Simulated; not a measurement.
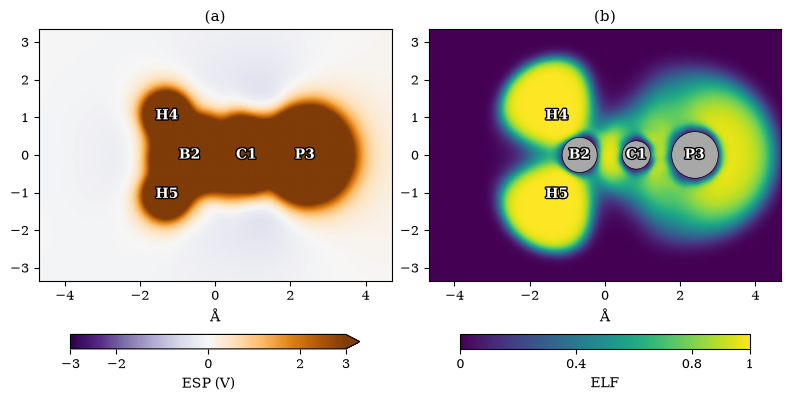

The picture shows: CH2BP (SMILES BC#P). (a) electrostatic potential; (b) electron localisation function on the molecular plane. Grey discs cover the atomic cores in the ELF map.

Geometry: B3LYP-D3(BJ)/def2-SVP.

These are results of an electronic-structure code, isolated molecule in a Gaussian basis; Kohn-Sham density functional theory, functional PBE0, not measurements.

Input

```
crystal:
  periodic: [false, false, false]
  atoms:
    - {symbol: C, position_ang: [-1.032945, 0.288205, -0.956331]}
    - {symbol: B, position_ang: [-0.151906, 0.573728, 0.230902]}
    - {symbol: P, position_ang: [-1.945757, -0.007961, -2.186248]}
    - {symbol: H, position_ang: [-0.635589, 0.692003, 1.329908]}
    - {symbol: H, position_ang: [1.040897, 0.685225, 0.087608]}
basis:
  gaussian:
    orbitals: def2-TZVPD
hamiltonian:
  xc: pbe0
output: {forces: true, orbitals: {seedname: orbitals}}
```

Run with:

```sh
dft run input.yaml --threads 1 --pin off --max-ram 2610MiB --events-out events.jsonl --progress --plain --runs-dir runs
```

### What do the fields say about this system?

The section cuts through C, B, P and H sites. C–B (1.51 Å): the ELF peaks at about 0.95 between the atoms (localised, covalent bonding). C–P (1.56 Å): the ELF peaks at about 0.90 between the atoms (a covalent bond). B–H (1.21 Å): the ELF climbs to about 1 towards the hydrogen, as it does in any bond to H (a covalent bond by its length). The ELF also peaks beside P3, away from the bonds: lone-pair regions. Outside the dense part of the molecule the potential is most negative (−0.4 V) near C1.

The run behind this (5 atoms in its input) took 6.6 s on one thread of AMD EPYC (Zen 3). The host was shared with other jobs. The program was a development build.
